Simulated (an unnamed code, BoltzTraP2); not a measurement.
# Strain and the band edges of CsLiH2 (invented, alpha-NaFeO2 type)

What does a small strain do to the gap and valleys of CsLiH2 (invented, alpha-NaFeO2 type)? The cell was relaxed beforehand at this level; its volume lies 0.2 % over that of the starting entry.

Main program and level: unnamed code; DFT PBEsol, scalar-relativistic, plane waves, PAW.

### 1. The structure

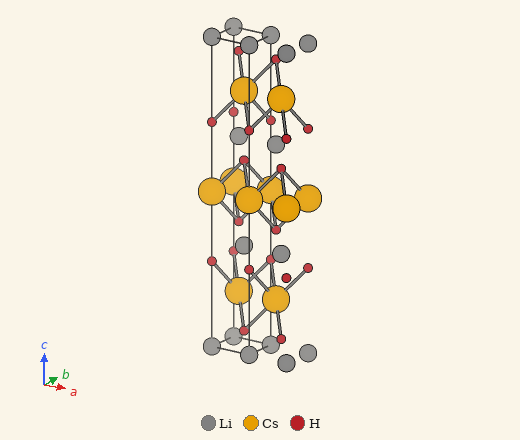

The starting structure, seen slightly off an axis (lithium grey, caesium orange, hydrogen red). 2×1×1 cells are drawn. This picture shows the conventional cell, with its axes. Bonds to atoms that aren't drawn are left out. Some periodic images of atoms are drawn too.

### 2. Tighter thresholds

The runs that follow take small differences, which need a base closer to rest than an ordinary relaxation gives.

input.yaml reads:

```yaml
crystal:
  lattice:
    - [1.8053691439, 1.0423301858, 6.3564384056]
    - [-1.8053691439, 1.0423301858, 6.3564384056]
    - [0.0, -2.0846608978, 6.3564383193]
  atoms:
    - { symbol: Li, position: [1.0, 0.0, 0.0] }
    - { symbol: Cs, position: [0.5, 0.5, 0.5] }
    - { symbol: H, position: [0.2751908427, 0.2751908427, 0.2751908427] }
    - { symbol: H, position: [0.7248091573, 0.7248091573, 0.7248091573] }
kpoints:
  mp_grid: { grid: [9, 9, 9] }
hamiltonian:
  xc: pbesol
scf:
  occupations: { method: fixed }
output:
  forces: true
  stress: true
  eigenvalues: true
  write_density: true
  write_potential: true
  elf: true
  volumetric_format: npy
relax:
  adjacent_minimum: "off"
  f_tol: 0.001
  max_steps: 60
  cell: { stress_tol: 0.01 }
```

The run is started by

```
$ dft run input.yaml --threads 2 --pin off --max-ram 5120MiB --backend cpu --events-out ev --progress --plain --runs-dir out
```

Numbers of over 12 decimals in the logs are rounded to 6 here.

Log:

```text
[...]
cell:  # Å, volume = 71.6933 Å³
    - [1.804631, 1.041904, 6.354934]
    - [-1.804631, 1.041904, 6.354934]
    - [0, -2.083808, 6.354933]
  atoms:
    - { symbol: Li, position: [1.0, 5.551115123125783e-17, 5.551115123125783e-17] }
    - { symbol: Cs, position: [0.5, 0.5, 0.5] }
    - { symbol: H, position: [0.275207, 0.275207, 0.275207] }
    - { symbol: H, position: [0.724793, 0.724793, 0.724793] }
[key lines of the parts left out:]
SCF converged after 5 iterations
Free energy (F): -5820.365307 eV
Fermi energy:    3.628817 eV
P = ⅓ Tr σ = -0.0013 GPa (-0.013 kbar)
```

It took 16 s on 2 threads of AMD EPYC 7R43, shared host; peak memory 0.45 GiB; 30 s of CPU time.

Little changed from the start: no atom moved by 0.005 Å and no cell edge by 0.1 %.

Numbers from this step:

```yaml
free_energy: -5820.3653 eV
pressure: -0.001296 GPa
energy_per_atom: -1455.0913 eV
volume_per_atom: 17.92 Å³
vbm_k: 0.1111, 0.1111, -0.4444
cbm_k: 0.1111, -0.4444, -0.4444
gap_on_the_ground_state_mesh: 1.734 eV
direct_gap_on_the_ground_state_mesh: 1.793 eV
```

### 3. Effective masses

The curvature is taken from levels at small steps around each extremum, in 13 directions and at two step lengths.

input.yaml reads:

```yaml
crystal:
  lattice:
    - [1.804630675, 1.0419038306, 6.3549335335]
    - [-1.804630675, 1.0419038306, 6.3549335335]
    - [0.0, -2.0838081873, 6.3549334472]
  atoms:
    - { symbol: Li, position: [1.0, 0.0, 0.0] }
    - { symbol: Cs, position: [0.5, 0.5, 0.5] }
    - { symbol: H, position: [0.2752069403, 0.2752069403, 0.2752069403] }
    - { symbol: H, position: [0.7247930597, 0.7247930597, 0.7247930597] }
kpoints:
  mp_grid: { grid: [9, 9, 9] }
hamiltonian:
  xc: pbesol
scf:
  occupations: { method: gaussian, width: 0.01 }
  n_extra_bands: 10
output:
  eigenvalues: true
  eigenstates:
    kpoints:
      - [0.0, -0.5, -0.5]
      - [0.002297727, -0.502297727, -0.5]
      - [0.001326593, -0.498673407, -0.502653187]
      - [0.008091353, -0.491908647, -0.491908647]
      - [0.002562781, -0.500686695, -0.501876087]
      - [0.000686695, -0.502562781, -0.498123913]
      - [0.007346189, -0.495903288, -0.49427855]
      - [-0.004096712, -0.507346189, -0.50572145]
      [... 257 more points cut here ...]
checkpoint:
  read: start.run
  write: ck
  compress: false
  write_wavefunctions: false
  write_every: 100000
```

Log:

```text
Warning: checkpoint.read: basis.xc_grid differs: saved 2, current 1 (points along each axis for each point of the dense box; where the key is left out runs that use forces, runs that use the stress, dielectric runs by a finite field, finite-displacement phonons, runs of phonons.displacement_patterns under a GGA or a meta-GGA, phonons by method: dfpt, dielectric runs by the response, runs on support functions, runs on [...]
[...]
--- Band table (eV; the first three rows and the last of 85) ---
  k-point 0: bands = [... 3 lower, -3.7636, -3.7636, 0.4356, 3.6218, 5.9578, 9.0867, 9.0867, 11.1310, ... 6 higher]
  k-point 1: bands = [... 3 lower, -4.2167, -3.8547, 0.6308, 3.5430, 6.4684, 8.3288, 9.4887, 11.1739, ... 6 higher]
  k-point 2: bands = [... 3 lower, -5.0881, -4.0734, 1.0861, 3.3517, 6.6116, 8.4544, 9.6708, 10.6131, ... 6 higher]
  k-point 84: bands = [... 3 lower, -4.2150, -3.8549, 1.5886, 2.3094, 6.8959, 8.2909, 9.4594, 10.0333, ... 6 higher]
[key lines of the parts left out:]
SCF converged after 3 iterations
Free energy (F): -5820.365313 eV
Fermi energy:    4.495831 eV
```

The job ended after 7.8 s (2 threads; peak memory 0.47 GiB; 15 s of CPU time).

Numbers from this step:

```
gap                             : 1.665 eV
least direct gap at the extrema : 1.750 eV
```

Principal masses from central differences at 0.008 and 0.03 1/Å; none where several bands meet, where no mass tensor could be fitted or where the gap at the point is too small for a parabola. Band extrema:

```tsv
band	point	k1	k2	k3	valleys in the zone	degeneracy	E - E_VBM (eV)	direct gap there (eV)	m1 (m_e)	m2 (m_e)	m3 (m_e)	DOS mass of one valley (m_e)	conductivity mass (m_e)	non-parabolicity (1/eV)
conduction	F	0	-0.5	-0.5	3	1	1.665	2.626	0.278	0.538	4.36	0.867	0.528	-
conduction	L	0	0	-0.5	3	1	1.738	1.75	-	-	-	-	-	-
conduction	Γ	0	0	0	1	1	2.329	2.336	0.324	0.324	0.582	0.394	0.38	-
valence	(0.12,0.12,0.56)	0.1229	0.1229	-0.4363	6	1	0	1.798	0.275	2.01	2.06	1.04	0.65	-
valence	Γ	0	0	0	1	1	-0.0075	2.336	0.31	3.01	3.04	1.42	0.772	-
```

The refined gap is 1.665 eV, 69 meV under the value on the ground-state mesh, which misses an extremum. Spin–orbit coupling is left out, and with these heavy atoms it can move the edges and change the masses.

### 4. Strained cell: uniform, +0.5 %

Uniform scaling of the cell gives the volume potentials and the stiffness against it.

The cell differs from the one that the last finished run ended in (a 6.688 → 6.721 Å, b 6.688 → 6.721 Å, c 6.688 → 6.721 Å).

input.yaml reads:

```yaml
crystal:
  lattice:
    - [1.8136538283, 1.0471133498, 6.3867082011]
    - [-1.8136538283, 1.0471133498, 6.3867082011]
    - [0.0, -2.0942272283, 6.3867081144]
  atoms:
    - { symbol: Li, position: [1.0, 0.0, 0.0] }
    - { symbol: Cs, position: [0.5, 0.5, 0.5] }
    - { symbol: H, position: [0.2752069403, 0.2752069403, 0.2752069403] }
    - { symbol: H, position: [0.7247930597, 0.7247930597, 0.7247930597] }
kpoints:
  mp_grid: { grid: [9, 9, 9] }
hamiltonian:
  xc: pbesol
scf:
  occupations: { method: gaussian, width: 0.01 }
  n_extra_bands: 7
output:
  forces: true
  stress: true
  eigenvalues: true
  eigenstates:
    kpoints:
      - [0.0, 0.5, 0.5]
      - [0.5, 0.0, 0.5]
      - [0.5, 0.5, 0.0]
      - [0.0, 0.0, 0.5]
      - [0.0, 0.5, 0.0]
      - [0.5, 0.0, 0.0]
      - [0.0, 0.0, 0.0]
      - [-0.122876609, -0.122876609, 0.436258357]
      - [-0.122876609, 0.436258357, -0.122876609]
      - [0.436258357, -0.122876609, -0.122876609]
  write_potential: true
  volumetric_format: npy
relax:
  adjacent_minimum: "off"
  f_tol: 0.002
  max_steps: 30
```

Log:

```text
[...]
--- Relaxed structure (3 steps of the walk, 3 accepted, 0 SCFs on fresh bases) ---
  F+E_penalty+E_count = -5820.36443633 eV   max|allowed force component| = 2.919e-5 eV/Å
  atoms:
    - { symbol: Li, position: [1.0, 0.0, 0.0] }
    - { symbol: Cs, position: [0.500000, 0.500000, 0.500000] }
    - { symbol: H, position: [0.274922, 0.274922, 0.274922] }
    - { symbol: H, position: [0.725078, 0.725078, 0.725078] }
[key lines of the parts left out:]
SCF converged after 5 iterations
Free energy (F): -5820.364436 eV
Fermi energy:    4.390338 eV
P = ⅓ Tr σ = -0.2558 GPa (-2.558 kbar)
```

Elapsed: 11 s, on 2 threads; peak memory 0.46 GiB.

Step by step:

```tsv
step	energy less that of the first step (eV)	largest force component (eV/Å)
1	0.0000	0.0138
2	0.0000	0.0121
3	-0.0001	0.0000
```

Forces are held to the 12 operations that the run works with; a distortion that breaks them can't arise in this run.

The relaxed structure:

```
Li Cs H
1.0
     1.81365    1.04711    6.38671
    -1.81365    1.04711    6.38671
     0.00000   -2.09423    6.38671
Li Cs H
1 1 2
Direct
  0.00000 0.00000 0.00000
  0.50000 0.50000 0.50000
  0.27492 0.27492 0.27492
  0.72508 0.72508 0.72508
```

From the run's Fermi level; bands 1 to 7 are filled. Levels at the listed points:

```tsv
k1	k2	k3	band 5 (eV)	band 6 (eV)	band 7 (eV)	band 8 (eV)	band 9 (eV)	band 10 (eV)
0	0.5	0.5	-8.981	-2.042	-1.817	0.8095	3.464	4.076
0.5	0	0.5	-8.981	-2.042	-1.817	0.8095	3.464	4.076
0.5	0.5	0	-8.981	-2.042	-1.817	0.8095	3.464	4.076
0	0	0.5	-8.98	-2.709	-0.8881	0.8873	2.04	3.995
0	0.5	0	-8.98	-2.709	-0.8881	0.8873	2.04	3.995
0.5	0	0	-8.98	-2.709	-0.8881	0.8873	2.04	3.995
0	0	0	-8.301	-4.028	-0.9053	1.433	4.57	4.57
-0.1229	-0.1229	0.4363	-8.959	-2.716	-0.8774	0.9452	2.107	4.106
-0.1229	0.4363	-0.1229	-8.959	-2.716	-0.8774	0.9452	2.107	4.106
0.4363	-0.1229	-0.1229	-8.959	-2.716	-0.8774	0.9452	2.107	4.106
```

The pressure is -0.26 GPa.

### 5. Strained cell: uniform, -0.5 %

The opposite sign, so that central differences cancel the even orders.

The cell differs from the one that the last finished run ended in (a 6.721 → 6.654 Å, b 6.721 → 6.654 Å, c 6.721 → 6.654 Å).

input.yaml, as its differences from that of step 4:

```diff
@@ -2,5 +2,5 @@
   lattice:
-    - [1.8136538283, 1.0471133498, 6.3867082011]
-    - [-1.8136538283, 1.0471133498, 6.3867082011]
-    - [0.0, -2.0942272283, 6.3867081144]
+    - [1.7956075216, 1.0366943115, 6.3231588658]
+    - [-1.7956075216, 1.0366943115, 6.3231588658]
+    - [0.0, -2.0733891464, 6.32315878]
   atoms:
```

Log:

```text
[...]
Crystal: 4 atoms, lattice volume = 70.623 Å³
Basis set: ecut = 420 eV, 1347 PW (Γ), FFT grids on a1−a2, a2, −a2+a3, exchange–correlation on 50×90×50 points (8 copies of the dense FFT grid, shifted against one another)
Bands: 14, of which v1, the nominal top of the filled ones, is band 7 counted from 1 (6 counted from 0)
Symmetry: 12 space group operations
[...]
--- Relaxed structure (3 steps of the walk, 3 accepted, 0 SCFs on fresh bases) ---
  F+E_penalty+E_count = -5820.36441671 eV   max|allowed force component| = 5.656e-5 eV/Å
  atoms:
    - { symbol: Li, position: [1.0, 5.551115123125783e-17, 0.0] }
    - { symbol: Cs, position: [0.500000, 0.500000, 0.500000] }
    - { symbol: H, position: [0.275498, 0.275498, 0.275498] }
    - { symbol: H, position: [0.724502, 0.724502, 0.724502] }
[key lines of the parts left out:]
SCF converged after 5 iterations
Free energy (F): -5820.364417 eV
Fermi energy:    4.610940 eV
P = ⅓ Tr σ = 0.2703 GPa (2.703 kbar)
```

Elapsed: 10 s, on 2 threads; peak memory 0.42 GiB.

The steps of the relaxation:

```tsv
step	energy less that of the first step (eV)	largest force component (eV/Å)
1	0.0000	0.0145
2	0.0000	0.0140
3	-0.0001	0.0001
```

Forces are held to the 12 operations that the run works with; a distortion that breaks them can't arise in this run.

The relaxed structure:

```xyz
4
Lattice="1.7956 1.0367 6.3232 -1.7956 1.0367 6.3232 0.0000 -2.0734 6.3232" Properties=species:S:1:pos:R:3 pbc="T T T"
Li    1.7956    1.0367    6.3232
Cs    0.0000    0.0000    9.4847
H     0.0000    0.0000    5.2261
H     0.0000    0.0000   13.7434
```

From the run's Fermi level; bands 1 to 7 are filled. Levels at the listed points:

```tsv
k1	k2	k3	band 5 (eV)	band 6 (eV)	band 7 (eV)	band 8 (eV)	band 9 (eV)	band 10 (eV)
0	0.5	0.5	-8.95	-2.08	-1.846	0.7803	3.493	4.157
0.5	0	0.5	-8.95	-2.08	-1.846	0.7803	3.493	4.157
0.5	0.5	0	-8.95	-2.08	-1.846	0.7803	3.493	4.157
0	0	0.5	-8.949	-2.773	-0.8763	0.8485	2.012	4.095
0	0.5	0	-8.949	-2.773	-0.8763	0.8485	2.012	4.095
0.5	0	0	-8.949	-2.773	-0.8763	0.8485	2.012	4.095
0	0	0	-8.224	-4.1	-0.8486	1.485	4.605	4.605
-0.1229	-0.1229	0.4363	-8.927	-2.776	-0.8632	0.9099	2.082	4.198
-0.1229	0.4363	-0.1229	-8.927	-2.776	-0.8632	0.9099	2.082	4.198
0.4363	-0.1229	-0.1229	-8.927	-2.776	-0.8632	0.9099	2.082	4.198
```

The pressure is 0.27 GPa.

### 6. Strained cell: along x, +0.5 %

A stretch along x gives the potentials and stresses for that axis.

input.yaml, as its differences from that of step 5:

```diff
@@ -2,5 +2,5 @@
   lattice:
-    - [1.7956075216, 1.0366943115, 6.3231588658]
-    - [-1.7956075216, 1.0366943115, 6.3231588658]
-    - [0.0, -2.0733891464, 6.32315878]
+    - [1.8136538283, 1.0419038306, 6.3549335335]
+    - [-1.8136538283, 1.0419038306, 6.3549335335]
+    - [0.0, -2.0838081873, 6.3549334472]
   atoms:
```

Log:

```text
[...]
Crystal: 4 atoms, lattice volume = 72.052 Å³
Basis set: ecut = 420 eV, 1407 PW (Γ), FFT grids on a1−a2, a2, −a2+a3, exchange–correlation on 50×90×50 points (8 copies of the dense FFT grid, shifted against one another)
Bands: 14, of which v1, the nominal top of the filled ones, is band 7 counted from 1 (6 counted from 0)
Symmetry: 4 space group operations
[...]
--- Relaxed structure (4 steps of the walk, 4 accepted, 0 SCFs on fresh bases) ---
  F+E_penalty+E_count = -5820.36520246 eV   max|allowed force component| = 7.998e-5 eV/Å
  atoms:
    - { symbol: Li, position: [1.000000, 1.1102230246251565e-16, 5.551115123125783e-17] }
    - { symbol: Cs, position: [0.500000, 0.500000, 0.500000] }
    - { symbol: H, position: [0.273664, 0.273664, 0.278185] }
    - { symbol: H, position: [0.726336, 0.726336, 0.721815] }
[key lines of the parts left out:]
SCF converged after 4 iterations
Free energy (F): -5820.365202 eV
Fermi energy:    4.465180 eV
P = ⅓ Tr σ = -0.0843 GPa (-0.843 kbar)
```

Run time: 24 s. Hardware: 2 threads; peak memory 0.55 GiB; 47 s of CPU time.

Step by step:

```tsv
step	energy less that of the first step (eV)	largest force component (eV/Å)
1	0.0000	0.0090
2	-0.0001	0.0029
3	-0.0001	0.0028
4	-0.0001	0.0001
```

The run keeps the 4 symmetry operations that it works with, so distortions that break them were not tested.

The relaxed structure:

```xyz
4
Lattice="1.8137 1.0419 6.3549 -1.8137 1.0419 6.3549 0.0000 -2.0838 6.3549" Properties=species:S:1:pos:R:3 pbc="T T T"
Li    1.8137    1.0419    6.3549
Cs    0.0000    0.0000    9.5324
H     0.0000   -0.0094    5.2461
H     0.0000    0.0094   13.8187
```

From the run's Fermi level; bands 1 to 7 are filled. Levels at the listed points:

```tsv
k1	k2	k3	band 5 (eV)	band 6 (eV)	band 7 (eV)	band 8 (eV)	band 9 (eV)	band 10 (eV)
0	0.5	0.5	-8.959	-2.066	-1.829	0.8086	3.48	4.094
0.5	0	0.5	-8.959	-2.066	-1.829	0.8086	3.48	4.094
0.5	0.5	0	-8.992	-2.038	-1.832	0.7845	3.48	4.131
0	0	0.5	-8.991	-2.733	-0.8635	0.8654	2.04	4.003
0	0.5	0	-8.958	-2.736	-0.8966	0.8816	2.033	4.037
0.5	0	0	-8.958	-2.736	-0.8966	0.8816	2.033	4.037
0	0	0	-8.27	-4.054	-0.879	1.449	4.535	4.626
-0.1229	-0.1229	0.4363	-8.969	-2.738	-0.8545	0.9242	2.11	4.123
-0.1229	0.4363	-0.1229	-8.937	-2.742	-0.8826	0.9402	2.101	4.142
0.4363	-0.1229	-0.1229	-8.937	-2.742	-0.8826	0.9402	2.101	4.142
```

From the first step to the last the energy fell by 0.000 eV, and the largest move was 0.009 Å (H3 and 1 other atom alike).

### 7. Strained cell: along x, -0.5 %

The same strain reversed: the difference of the two runs gives the linear term.

input.yaml, as its differences from that of step 6:

```diff
@@ -2,4 +2,4 @@
   lattice:
-    - [1.8136538283, 1.0419038306, 6.3549335335]
-    - [-1.8136538283, 1.0419038306, 6.3549335335]
+    - [1.7956075216, 1.0419038306, 6.3549335335]
+    - [-1.7956075216, 1.0419038306, 6.3549335335]
     - [0.0, -2.0838081873, 6.3549334472]
```

Log:

```text
[...]
Crystal: 4 atoms, lattice volume = 71.335 Å³
Basis set: ecut = 420 eV, 1387 PW (Γ), FFT grids on a1−a2, a2, −a2+a3, exchange–correlation on 50×90×50 points (8 copies of the dense FFT grid, shifted against one another)
Bands: 14, of which v1, the nominal top of the filled ones, is band 7 counted from 1 (6 counted from 0)
Symmetry: 4 space group operations
[...]
--- Relaxed structure (3 steps of the walk, 3 accepted, 0 SCFs on fresh bases) ---
  F+E_penalty+E_count = -5820.36519693 eV   max|allowed force component| = 3.379e-4 eV/Å
  atoms:
    - { symbol: Li, position: [1.0, 0.0, 5.551115123125783e-17] }
    - { symbol: Cs, position: [0.500000, 0.500000, 0.5] }
    - { symbol: H, position: [0.276635, 0.276635, 0.272471] }
    - { symbol: H, position: [0.723365, 0.723365, 0.727529] }
[key lines of the parts left out:]
SCF converged after 4 iterations
Free energy (F): -5820.365197 eV
Fermi energy:    4.530308 eV
P = ⅓ Tr σ = 0.0852 GPa (0.852 kbar)
```

Run time: 17 s. Hardware: 2 threads; peak memory 0.56 GiB.

Step by step:

```tsv
step	energy less that of the first step (eV)	largest force component (eV/Å)
1	0.0000	0.0090
2	-0.0001	0.0026
3	-0.0001	0.0003
```

The run keeps the 4 symmetry operations that it works with, so distortions that break them were not tested.

Final coordinates:

```xyz
4
Lattice="1.7956 1.0419 6.3549 -1.7956 1.0419 6.3549 0.0000 -2.0838 6.3549" Properties=species:S:1:pos:R:3 pbc="T T T"
Li    1.7956    1.0419    6.3549
Cs    0.0000    0.0000    9.5324
H     0.0000    0.0087    5.2475
H     0.0000   -0.0087   13.8173
```

From the run's Fermi level; bands 1 to 7 are filled. Levels at the listed points:

```tsv
k1	k2	k3	band 5 (eV)	band 6 (eV)	band 7 (eV)	band 8 (eV)	band 9 (eV)	band 10 (eV)
0	0.5	0.5	-8.969	-2.051	-1.83	0.7852	3.481	4.143
0.5	0	0.5	-8.969	-2.051	-1.83	0.7852	3.481	4.143
0.5	0.5	0	-8.935	-2.079	-1.828	0.8102	3.479	4.106
0	0	0.5	-8.934	-2.745	-0.8962	0.8753	2.015	4.089
0	0.5	0	-8.968	-2.741	-0.8645	0.8581	2.023	4.057
0.5	0	0	-8.968	-2.741	-0.8645	0.8581	2.023	4.057
0	0	0	-8.234	-4.07	-0.8728	1.472	4.552	4.645
-0.1229	-0.1229	0.4363	-8.913	-2.75	-0.8816	0.9358	2.084	4.183
-0.1229	0.4363	-0.1229	-8.946	-2.746	-0.8546	0.9188	2.093	4.167
0.4363	-0.1229	-0.1229	-8.946	-2.746	-0.8546	0.9188	2.093	4.167
```

First to last step the energy falls by 0.000 eV; the largest move, 0.009 Å, is that of H4 and 1 other atom alike.

### 8. Strained cell: along z, +0.5 %

A stretch along z gives the potentials and stresses for that axis.

The cell differs from the one that the last finished run ended in (a 6.685 → 6.718 Å, b 6.685 → 6.718 Å, c 6.688 → 6.718 Å).

input.yaml, as its differences from that of step 7:

```diff
@@ -2,5 +2,5 @@
   lattice:
-    - [1.7956075216, 1.0419038306, 6.3549335335]
-    - [-1.7956075216, 1.0419038306, 6.3549335335]
-    - [0.0, -2.0838081873, 6.3549334472]
+    - [1.804630675, 1.0419038306, 6.3867082011]
+    - [-1.804630675, 1.0419038306, 6.3867082011]
+    - [0.0, -2.0838081873, 6.3867081144]
   atoms:
```

Log:

```text
[...]
Crystal: 4 atoms, lattice volume = 72.052 Å³
Basis set: ecut = 420 eV, 1407 PW (Γ), FFT grids on a1−a2, a2, −a2+a3, exchange–correlation on 50×90×50 points (8 copies of the dense FFT grid, shifted against one another)
Bands: 14, of which v1, the nominal top of the filled ones, is band 7 counted from 1 (6 counted from 0)
Symmetry: 12 space group operations
[...]
--- Relaxed structure (3 steps of the walk, 3 accepted, 0 SCFs on fresh bases) ---
  F+E_penalty+E_count = -5820.36505267 eV   max|allowed force component| = 7.271e-6 eV/Å
  atoms:
    - { symbol: Li, position: [1.0, 5.551115123125783e-17, 0.0] }
    - { symbol: Cs, position: [0.500000, 0.500000, 0.5] }
    - { symbol: H, position: [0.274999, 0.274999, 0.274999] }
    - { symbol: H, position: [0.725001, 0.725001, 0.725001] }
[key lines of the parts left out:]
SCF converged after 5 iterations
Free energy (F): -5820.365053 eV
Fermi energy:    4.456171 eV
P = ⅓ Tr σ = -0.0940 GPa (-0.940 kbar)
```

The job ended after 8.2 s (2 threads; peak memory 0.46 GiB).

From the run's Fermi level; bands 1 to 7 are filled. Levels at the listed points:

```tsv
k1	k2	k3	band 5 (eV)	band 6 (eV)	band 7 (eV)	band 8 (eV)	band 9 (eV)	band 10 (eV)
0	0.5	0.5	-8.97	-2.047	-1.818	0.8008	3.463	4.099
0.5	0	0.5	-8.97	-2.047	-1.818	0.8008	3.463	4.099
0.5	0.5	0	-8.97	-2.047	-1.818	0.8008	3.463	4.099
0	0	0.5	-8.969	-2.717	-0.8791	0.8733	2.023	4.035
0	0.5	0	-8.969	-2.717	-0.8791	0.8733	2.023	4.035
0.5	0	0	-8.969	-2.717	-0.8791	0.8733	2.023	4.035
0	0	0	-8.268	-4.045	-0.9012	1.454	4.587	4.587
-0.1229	-0.1229	0.4363	-8.948	-2.724	-0.8694	0.9332	2.092	4.141
-0.1229	0.4363	-0.1229	-8.948	-2.724	-0.8694	0.9332	2.092	4.141
0.4363	-0.1229	-0.1229	-8.948	-2.724	-0.8694	0.9332	2.092	4.141
```

(Part 1 of 2 ends here.)

[Launcher and loader lines and one remark on files are left out of these logs.]

[Logs are printed without paths, hosts, clocks, repeated set-up lines and the standing remarks that a program may print on its own settings, such as how far it seeks lower states.]

[Hosts, paths, dates, database ids (printed as entryN), source tags and the programs' standing remarks are cut or masked in the printed files.]
